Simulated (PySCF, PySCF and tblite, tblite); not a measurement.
# C4H9PSSi: a path driven as pyramidal inversion, and NMR exchange

Aim: the barrier and rate of pyramidal inversion in C4H9PSSi (`C=C[Si@@]1(P)CCS1`), and what it does to NMR lines.

Programs: PySCF 2.14.0 with density-fitted response routines of our own, and tblite 0.8.0. All values are computed, except where a source is named. Atoms count from 0 throughout.

## 1. The starting structure

16 atoms, charge 0, multiplicity 1; geometry from: force field or distance geometry start.

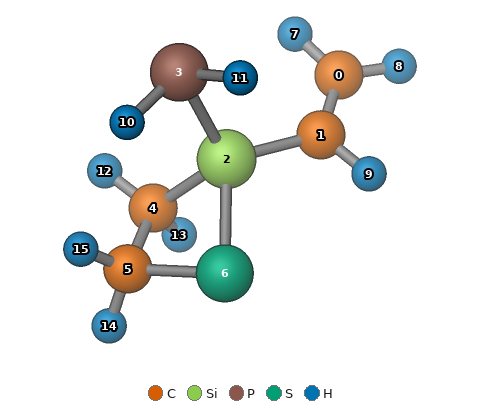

The starting geometry (carbon orange, silicon green, phosphorus brown, sulfur teal, hydrogen blue), atoms numbered.

## 2. GFN2-xTB relaxation, start minimum

What the job is given:

```
{"job": {"xc": "GFN2-xTB", "basis": "xTB", "kind": "relax"}, "charge": 0, "multiplicity": 1}
C      1.830800    -1.957900     1.006400
C      1.156100    -0.810700     1.240600
Si     0.251100     0.182500     0.066300
P      1.486000     1.155600    -1.450600
C     -1.418300    -0.435300    -0.507800
C     -2.083600     0.969500    -0.380600
S     -1.019500     1.568300     1.019100
H      1.881800    -2.403300     0.024800
H      2.347700    -2.474000     1.811700
H      1.152900    -0.424800     2.268000
H      0.597200     2.192600    -1.787400
H      2.259800     1.936500    -0.563100
H     -1.451600    -0.839800    -1.520500
H     -1.852000    -1.187700     0.147500
H     -3.148300     0.935100    -0.124400
H     -1.997700     1.602600    -1.261600
```

Launch:

```bash
$ OMP_NUM_THREADS=1 python ens_run.py task.json out
```

One launch serves the whole session.

Output:

```text
step      E/eV     max force
  0    -560.02806    3.758
  1    -560.22111    2.218
  2    -560.32207    0.825
  3    -560.38261    0.522
  4    -560.41636    0.297
  5    -560.43047    0.266
  6    -560.44071    0.208
  7    -560.44779    0.177
  8    -560.45276    0.223
  9    -560.45724    0.240
 10    -560.46214    0.172
 11    -560.46640    0.161
 12    -560.46921    0.106
 13    -560.47089    0.118
 14    -560.47245    0.111
 15    -560.47466    0.128
 16    -560.47780    0.171
 17    -560.48177    0.175
 18    -560.48623    0.157
 19    -560.49069    0.166
 20    -560.49475    0.172
 21    -560.49845    0.167
 22    -560.50146    0.149
 23    -560.50384    0.142
 24    -560.50611    0.146
 25    -560.50837    0.139
 26    -560.51039    0.110
 27    -560.51201    0.088
 28    -560.51336    0.108
 29    -560.51475    0.149
 30    -560.51642    0.163
 31    -560.51820    0.132
 32    -560.51977    0.105
 33    -560.52099    0.078
 34    -560.52209    0.088
 35    -560.52339    0.107
 36    -560.52498    0.104
 37    -560.52667    0.101
 38    -560.52825    0.095
 39    -560.52980    0.111
 40    -560.53153    0.129
 41    -560.53346    0.128
 42    -560.53520    0.106
 43    -560.53630    0.082
 44    -560.53696    0.093
 45    -560.53785    0.087
 46    -560.53962    0.081
 47    -560.54100    0.078
 48    -560.54219    0.079
 49    -560.54299    0.093
 50    -560.54401    0.093
 51    -560.54546    0.099
 52    -560.54722    0.111
 53    -560.54892    0.097
 54    -560.55044    0.089
 55    -560.55194    0.087
 56    -560.55363    0.100
 57    -560.55504    0.106
 58    -560.55529    0.152
 59    -560.55709    0.079
 60    -560.55811    0.087
 61    -560.55989    0.105
 62    -560.56169    0.114
 63    -560.56407    0.104
 64    -560.56620    0.077
 65    -560.56799    0.070
 66    -560.56954    0.085
 67    -560.57116    0.091
 68    -560.57287    0.098
 69    -560.57418    0.171
 70    -560.57117    0.466
 71    -560.57683    0.144
 72    -560.57796    0.083
 73    -560.57955    0.080
 74    -560.58112    0.107
 75    -560.58212    0.096
 76    -560.58348    0.078
 77    -560.58529    0.060
 78    -560.58576    0.063
 79    -560.58585    0.104
 80    -560.58666    0.050
 81    -560.58707    0.042
 82    -560.58779    0.057
 83    -560.58840    0.057
 84    -560.58903    0.050
 85    -560.58953    0.043
 86    -560.58998    0.046
 87    -560.59042    0.056
 88    -560.59082    0.055
 89    -560.59121    0.075
 90    -560.59163    0.059
 91    -560.59253    0.080
 92    -560.59334    0.091
 93    -560.59450    0.068
 94    -560.59530    0.073
 95    -560.59596    0.075
 96    -560.59669    0.086
 97    -560.59769    0.110
 98    -560.59915    0.104
 99    -560.60066    0.090
100    -560.60142    0.063
101    -560.60192    0.059
102    -560.60225    0.042
103    -560.60239    0.022
104    -560.60246    0.020
105    -560.60253    0.022
106    -560.60263    0.029
107    -560.60276    0.030
108    -560.60293    0.038
109    -560.60313    0.034
110    -560.60333    0.034
111    -560.60351    0.036
112    -560.60371    0.037
113    -560.60398    0.041
114    -560.60427    0.046
115    -560.60451    0.044
116    -560.60469    0.038
117    -560.60488    0.035
118    -560.60516    0.050
119    -560.60553    0.058
120    -560.60593    0.049
121    -560.60627    0.038
122    -560.60662    0.038
123    -560.60704    0.052
124    -560.60724    0.079
125    -560.60764    0.051
126    -560.60779    0.024
127    -560.60790    0.017
128    -560.60795    0.015
129    -560.60799    0.011
130    -560.60801    0.009
131    -560.60803    0.011
132    -560.60805    0.013
133    -560.60809    0.014
134    -560.60812    0.016
135    -560.60816    0.015
136    -560.60821    0.017
137    -560.60828    0.026
138    -560.60837    0.027
139    -560.60848    0.027
140    -560.60859    0.024
141    -560.60869    0.027
142    -560.60879    0.033
143    -560.60886    0.028
144    -560.60892    0.015
145    -560.60896    0.012
146    -560.60899    0.010
147    -560.60901    0.008
148    -560.60902    0.008
149    -560.60903    0.007
150    -560.60905    0.011
151    -560.60906    0.012
152    -560.60907    0.008
153    -560.60908    0.007
154    -560.60908    0.007
155    -560.60909    0.010
156    -560.60910    0.011
157    -560.60911    0.008
158    -560.60913    0.007
159    -560.60914    0.009
160    -560.60916    0.011
161    -560.60918    0.013
162    -560.60920    0.015
163    -560.60924    0.016
164    -560.60928    0.013
165    -560.60931    0.014
166    -560.60933    0.011
167    -560.60935    0.015
168    -560.60938    0.016
169    -560.60941    0.016
170    -560.60945    0.016
171    -560.60950    0.018
172    -560.60955    0.022
173    -560.60960    0.022
174    -560.60964    0.013
175    -560.60966    0.008
176    -560.60967    0.009
177    -560.60968    0.007
178    -560.60968    0.005
179    -560.60969    0.006
180    -560.60969    0.005
181    -560.60970    0.005
182    -560.60970    0.004
183    -560.60970    0.005
184    -560.60971    0.005
185    -560.60971    0.004
186    -560.60971    0.002
```

Gain 0.582 eV; displacement 0.75 Å root mean square.

## 3. Relaxed scan, inversion

What the job is given:

```
{"job": {"xc": "GFN2-xTB", "basis": "xTB", "coordinate": [["t", [11, 2, 10, 3], 0.3333333333333333], ["t", [2, 10, 11, 3], 0.3333333333333333], ["t", [10, 11, 2, 3], 0.3333333333333333]], "kind": "drive"}, "charge": 0, "multiplicity": 1}
C      2.058066    -1.516724     1.151841
C      0.860511    -0.964342     1.251335
Si     0.189170     0.205218    -0.068423
P      1.790081     0.600521    -1.605333
C     -1.548312    -0.224370    -0.746137
C     -2.294885     0.905914    -0.040071
S     -0.954935     1.867516     0.765119
H      2.693036    -1.320039     0.299866
H      2.458603    -2.185053     1.897743
H      0.245452    -1.175031     2.117066
H      1.249620     1.791082    -2.060388
H      2.609965     1.253067    -0.703366
H     -1.625489    -0.140624    -1.828653
H     -1.927332    -1.204265    -0.465574
H     -2.970147     0.552294     0.736132
H     -2.841003     1.563780    -0.712568
```

Output:

```text
point  coordinate     E/eV
  0     42.800     -560.45686
  1     30.300     -560.07848
  2     15.900     -559.69215
  3      0.500     -559.48891
  4    -15.800     -559.65375
  5    -30.300     -560.04499
  6    -42.900     -560.43222
  7    -52.500     -560.59176
```

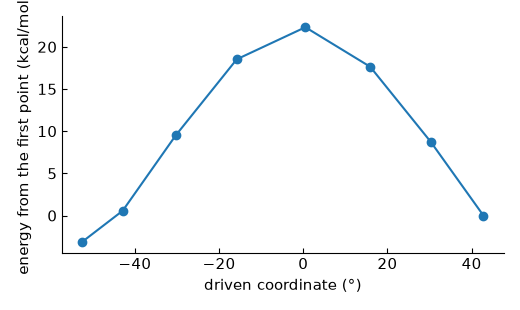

Energy along the scan.

## 4. Nudged elastic band, leg 1

The job, as its differences from that of step 3:

```diff
@@ -1,2 +1,2 @@
-{"job": {"xc": "GFN2-xTB", "basis": "xTB", "coordinate": [["t", [11, 2, 10, 3], 0.3333333333333333], ["t", [2, 10, 11, 3], 0.3333333333333333], ["t", [10, 11, 2, 3], 0.3333333333333333]], "kind": "drive"}, "charge": 0, "multiplicity": 1}
+{"job": {"xc": "GFN2-xTB", "basis": "xTB", "kind": "neb"}, "charge": 0, "multiplicity": 1}
 C      2.058066    -1.516724     1.151841
```

Output:

```text
image   E - E0 / eV
  0       0.0000
  1       1.2051
  2       0.0737
  3       0.0624
  4       0.0400
  5       0.0185
  6       0.0123
```

The run did not converge, so its numbers are no properties of the molecule.

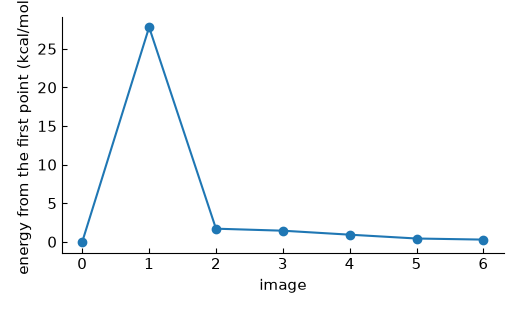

Energy along the band.

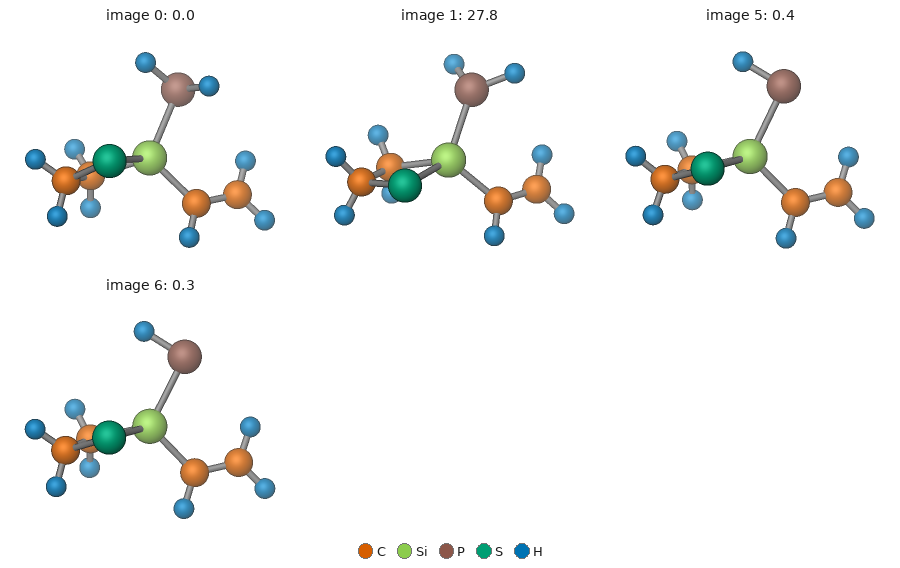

Images along the band, with energies in kcal/mol.

## 5. Saddle search, leg 1

What the job is given:

```
{"job": {"xc": "GFN2-xTB", "basis": "xTB", "kind": "saddle"}, "charge": 0, "multiplicity": 1}
C      2.080268    -1.474873     1.156351
C      0.883769    -0.948105     1.338884
Si     0.103558     0.261926     0.130850
P      1.612511     0.980897    -1.274924
C     -1.539411    -0.170424    -0.739204
C     -2.396390     0.873578    -0.025658
S     -1.208732     1.717522     1.088442
H      2.666211    -1.233187     0.283313
H      2.524880    -2.164792     1.855899
H      0.314246    -1.201607     2.223139
H      1.448704     1.624004    -2.447484
H      2.942097     0.862604    -1.090761
H     -1.511737    -0.001929    -1.813878
H     -1.902978    -1.181768    -0.570743
H     -3.189090     0.442746     0.583272
H     -2.827906     1.613409    -0.697497
```

Output:

```text
step      E/eV     max force
  0    -559.48891   0.3002
  1    -559.48703   0.2093
  2    -559.48597   0.2035
  3    -559.48505   0.1541
  4    -559.48510   0.2472
  5    -559.48598   0.1871
  6    -559.48858   0.0626
  7    -559.48812   0.1972
  8    -559.48911   0.0401
  9    -559.48951   0.0565
 10    -559.48982   0.0514
 11    -559.49019   0.0600
 12    -559.49014   0.0858
 13    -559.48997   0.1002
 14    -559.48987   0.0962
 15    -559.49037   0.0227
 16    -559.49041   0.0740
 17    -559.49051   0.0258
 18    -559.49062   0.0097
 19    -559.49062   0.0403
 20    -559.49066   0.0041
lowest wavenumbers (cm-1): -748.6 26.1 41.4 57.1 125.0 142.4
```

Point group C1; 1 imaginary mode, 749i cm⁻¹, carried by H10, H11, P3. Steps downhill from it reached both ends.

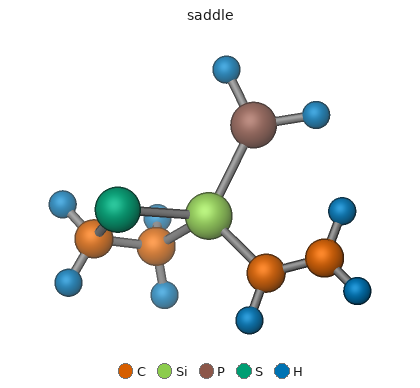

The saddle point.

## 6. Shieldings, start: CAM-B3LYP/pcSseg-1

What the job is given:

```
{"job": {"kind": "nmr", "xc": "CAM-B3LYP", "basis": "pcSseg-1", "pop": false}, "charge": 0, "multiplicity": 1}
C      2.058066    -1.516724     1.151841
C      0.860511    -0.964342     1.251335
Si     0.189170     0.205218    -0.068423
P      1.790081     0.600521    -1.605333
C     -1.548312    -0.224370    -0.746137
C     -2.294885     0.905914    -0.040071
S     -0.954935     1.867516     0.765119
H      2.693036    -1.320039     0.299866
H      2.458603    -2.185053     1.897743
H      0.245452    -1.175031     2.117066
H      1.249620     1.791082    -2.060388
H      2.609965     1.253067    -0.703366
H     -1.625489    -0.140624    -1.828653
H     -1.927332    -1.204265    -0.465574
H     -2.970147     0.552294     0.736132
H     -2.841003     1.563780    -0.712568
```

Output:

```text
coarse grid: 14800 points
cycle   1  E = -1186.6481934515  dE =  8.139e-01  |g| = 3.830e-01  |ddm| = 3.682e+00
cycle   2  E = -1186.6712894268  dE = -2.310e-02  |g| = 3.124e-01  |ddm| = 8.652e-01
cycle   3  E = -1186.6952171437  dE = -2.393e-02  |g| = 3.176e-02  |ddm| = 3.872e-01
cycle   4  E = -1186.6954835247  dE = -2.664e-04  |g| = 1.229e-02  |ddm| = 5.064e-02
cycle   5  E = -1186.6955223287  dE = -3.880e-05  |g| = 4.884e-03  |ddm| = 1.901e-02
cycle   6  E = -1186.6955289531  dE = -6.624e-06  |g| = 1.236e-03  |ddm| = 5.991e-03
final grid: 128784 points
cycle   7  E = -1186.7458988148  dE = -2.105e-05  |g| = 4.208e-03  |ddm| = 1.475e-02
cycle   8  E = -1186.7458987668  dE =  4.798e-08  |g| = 4.247e-03  |ddm| = 6.471e-03
cycle   9  E = -1186.7459032795  dE = -4.513e-06  |g| = 3.667e-04  |ddm| = 3.629e-03
cycle  10  E = -1186.7459033095  dE = -3.002e-08  |g| = 1.141e-04  |ddm| = 4.477e-04
cycle  11  E = -1186.7459033131  dE = -3.597e-09  |g| = 2.851e-05  |ddm| = 1.793e-04
cycle  12  E = -1186.7459033133  dE = -2.353e-10  |g| = 6.390e-06  |ddm| = 5.462e-05
converged SCF energy = -1186.7459033133

GIAO shielding tensors (ppm)
atom      isotropic    diamagn.    paramagn.     s11        s22        s33       span
  0 C       39.419     253.078    -213.659    -87.987     42.986    163.258    251.245
  1 C       32.012     261.880    -229.868    -86.499     24.540    157.996    244.495
  2 Si     301.284     879.478    -578.193    230.585    313.548    359.720    129.134
  3 P      563.703     968.204    -404.501    501.931    589.079    600.098     98.167
  4 C      162.047     253.622     -91.575    124.096    172.651    189.394     65.298
  5 C      159.041     250.437     -91.396    140.827    158.525    177.771     36.943
  6 S      522.866    1058.958    -536.091    283.586    515.034    769.978    486.392
  7 H       25.927      31.984      -6.057     22.799     23.832     31.150      8.352
  8 H       25.480      28.115      -2.634     22.984     24.422     29.034      6.050
  9 H       25.026      31.910      -6.884     22.656     24.515     27.906      5.250
 10 H       30.335      30.909      -0.574     25.401     27.873     37.731     12.330
 11 H       30.388      31.110      -0.721     25.874     27.996     37.295     11.421
 12 H       29.692      31.848      -2.157     26.192     28.396     34.487      8.296
 13 H       29.831      31.882      -2.051     26.118     27.662     35.714      9.595
 14 H       28.489      30.443      -1.954     23.863     26.403     35.201     11.338
 15 H       28.607      29.844      -1.238     24.112     26.222     35.485     11.374
```

It took 36 s on 1 thread of Arm Neoverse V1, shared host; peak memory 0.97 GiB.

This run: HOMO -7.80 eV, LUMO 0.22 eV; dipole 1.57 D.

## 7. Shieldings, saddle of leg 1: CAM-B3LYP/pcSseg-1

What the job is given:

```
{"job": {"kind": "nmr", "xc": "CAM-B3LYP", "basis": "pcSseg-1", "pop": false}, "charge": 0, "multiplicity": 1}
C      2.137288    -1.361681     1.243295
C      0.856061    -1.044623     1.252225
Si     0.101387     0.210193     0.073457
P      1.617445     0.975082    -1.295323
C     -1.596573    -0.232711    -0.696626
C     -2.377374     0.908509    -0.047893
S     -1.121215     1.758746     0.982175
H      2.818046    -0.905057     0.541440
H      2.565749    -2.079632     1.924739
H      0.193616    -1.509899     1.970487
H      1.539298     2.035510    -2.121434
H      2.837948     0.430369    -1.468436
H     -1.624499    -0.175292    -1.782849
H     -1.989556    -1.206175    -0.409803
H     -3.184264     0.572382     0.599859
H     -2.773357     1.624277    -0.765312
```

Output:

```text
coarse grid: 14800 points
cycle   1  E = -1186.6122209641  dE =  9.347e-01  |g| = 3.833e-01  |ddm| = 3.760e+00
cycle   2  E = -1186.6371271754  dE = -2.491e-02  |g| = 3.035e-01  |ddm| = 8.968e-01
cycle   3  E = -1186.6593537824  dE = -2.223e-02  |g| = 3.491e-02  |ddm| = 3.928e-01
cycle   4  E = -1186.6596434326  dE = -2.897e-04  |g| = 1.484e-02  |ddm| = 5.588e-02
cycle   5  E = -1186.6596968689  dE = -5.344e-05  |g| = 5.352e-03  |ddm| = 2.066e-02
cycle   6  E = -1186.6597047614  dE = -7.893e-06  |g| = 1.523e-03  |ddm| = 7.241e-03
final grid: 128784 points
cycle   7  E = -1186.7102422890  dE = -2.094e-05  |g| = 4.370e-03  |ddm| = 1.461e-02
cycle   8  E = -1186.7102419224  dE =  3.666e-07  |g| = 4.543e-03  |ddm| = 7.613e-03
cycle   9  E = -1186.7102471471  dE = -5.225e-06  |g| = 4.670e-04  |ddm| = 4.197e-03
cycle  10  E = -1186.7102471946  dE = -4.747e-08  |g| = 1.328e-04  |ddm| = 5.118e-04
cycle  11  E = -1186.7102471991  dE = -4.498e-09  |g| = 5.115e-05  |ddm| = 1.838e-04
cycle  12  E = -1186.7102471998  dE = -6.589e-10  |g| = 1.259e-05  |ddm| = 7.149e-05
converged SCF energy = -1186.7102471998

GIAO shielding tensors (ppm)
atom      isotropic    diamagn.    paramagn.     s11        s22        s33       span
  0 C       40.538     252.576    -212.038    -88.228     44.239    165.603    253.831
  1 C       38.212     261.835    -223.623    -79.577     36.881    157.334    236.911
  2 Si     323.048     877.684    -554.636    269.920    323.637    375.586    105.667
  3 P      587.580     971.492    -383.912    484.867    579.789    698.083    213.216
  4 C      151.341     254.166    -102.825    105.827    168.557    179.638     73.811
  5 C      162.001     250.334     -88.333    149.022    159.232    177.750     28.728
  6 S      502.464    1058.412    -555.948    193.003    547.828    766.561    573.559
  7 H       26.096      32.416      -6.320     23.467     23.538     31.283      7.817
  8 H       25.560      27.897      -2.337     23.052     24.488     29.140      6.088
  9 H       25.409      31.366      -5.957     23.575     24.736     27.916      4.341
 10 H       29.791      31.595      -1.803     23.440     27.471     38.463     15.022
 11 H       29.806      32.338      -2.532     22.894     27.202     39.322     16.428
 12 H       29.519      31.787      -2.268     25.893     27.890     34.774      8.882
 13 H       29.356      31.946      -2.589     25.787     27.775     34.506      8.719
 14 H       28.926      29.803      -0.877     24.345     26.515     35.919     11.574
 15 H       28.803      29.888      -1.085     24.445     26.327     35.638     11.192
```

It took 35 s on 1 thread of Arm Neoverse V1, shared host; peak memory 0.97 GiB.

In short: HOMO -7.26 eV, LUMO 0.21 eV; dipole 2.27 D.

## 8. Shieldings, end: CAM-B3LYP/pcSseg-1

What the job is given:

```
{"job": {"kind": "nmr", "xc": "CAM-B3LYP", "basis": "pcSseg-1", "pop": false}, "charge": 0, "multiplicity": 1}
C      2.114674    -1.309575     1.354285
C      0.829014    -1.021434     1.237167
Si     0.211294     0.309239     0.049208
P      1.981363     1.140068    -1.066636
C     -1.452777    -0.111210    -0.813970
C     -2.308680     0.869526    -0.013453
S     -1.079147     1.782964     0.999821
H      2.855634    -0.799256     0.755056
H      2.489190    -2.052812     2.040333
H      0.107953    -1.539296     1.857116
H      1.236830     1.798583    -2.030589
H      2.105072     0.007018    -1.852731
H     -1.469988     0.122598    -1.877261
H     -1.790815    -1.139282    -0.700516
H     -3.003364     0.375458     0.662141
H     -2.855826     1.582054    -0.626644
```

Output:

```text
coarse grid: 14800 points
cycle   1  E = -1186.6464638820  dE =  8.134e-01  |g| = 3.866e-01  |ddm| = 3.678e+00
cycle   2  E = -1186.6696788504  dE = -2.321e-02  |g| = 3.170e-01  |ddm| = 8.838e-01
cycle   3  E = -1186.6946724258  dE = -2.499e-02  |g| = 3.247e-02  |ddm| = 3.990e-01
cycle   4  E = -1186.6949316223  dE = -2.592e-04  |g| = 1.424e-02  |ddm| = 5.200e-02
cycle   5  E = -1186.6949819975  dE = -5.038e-05  |g| = 5.109e-03  |ddm| = 1.993e-02
cycle   6  E = -1186.6949893974  dE = -7.400e-06  |g| = 1.203e-03  |ddm| = 6.430e-03
final grid: 128784 points
cycle   7  E = -1186.7455244959  dE = -2.082e-05  |g| = 4.091e-03  |ddm| = 1.499e-02
cycle   8  E = -1186.7455244439  dE =  5.200e-08  |g| = 4.114e-03  |ddm| = 6.567e-03
cycle   9  E = -1186.7455286927  dE = -4.249e-06  |g| = 3.895e-04  |ddm| = 3.604e-03
cycle  10  E = -1186.7455287262  dE = -3.358e-08  |g| = 1.123e-04  |ddm| = 4.964e-04
cycle  11  E = -1186.7455287294  dE = -3.193e-09  |g| = 3.524e-05  |ddm| = 1.607e-04
cycle  12  E = -1186.7455287297  dE = -2.894e-10  |g| = 1.104e-05  |ddm| = 4.661e-05
converged SCF energy = -1186.7455287297

GIAO shielding tensors (ppm)
atom      isotropic    diamagn.    paramagn.     s11        s22        s33       span
  0 C       39.975     252.873    -212.898    -87.946     43.452    164.421    252.367
  1 C       32.818     262.067    -229.249    -86.965     24.847    160.571    247.536
  2 Si     301.596     879.350    -577.753    246.276    294.535    363.978    117.702
  3 P      577.931     968.044    -390.113    512.902    599.516    621.375    108.474
  4 C      158.168     254.019     -95.851    121.175    169.591    183.737     62.562
  5 C      159.075     250.330     -91.255    141.150    158.110    177.963     36.813
  6 S      548.166    1058.505    -510.338    283.142    546.947    814.410    531.267
  7 H       25.859      31.776      -5.917     23.050     23.439     31.088      8.037
  8 H       25.478      28.079      -2.601     23.000     24.393     29.041      6.041
  9 H       25.087      32.051      -6.963     22.743     24.580     27.939      5.196
 10 H       30.496      31.179      -0.683     25.584     27.937     37.966     12.382
 11 H       30.597      31.745      -1.148     25.997     27.869     37.925     11.928
 12 H       29.627      32.212      -2.585     26.354     28.230     34.298      7.944
 13 H       29.750      32.345      -2.595     26.162     27.600     35.489      9.327
 14 H       28.525      30.460      -1.934     23.932     26.453     35.191     11.259
 15 H       28.637      29.781      -1.144     24.131     26.189     35.591     11.460
```

Run time: 35 s. Hardware: 1 thread of Arm Neoverse V1, shared host; peak memory 0.97 GiB.

This run: HOMO -7.88 eV, LUMO 0.28 eV; dipole 2.84 D.

(Continued in part 2 of 2.)
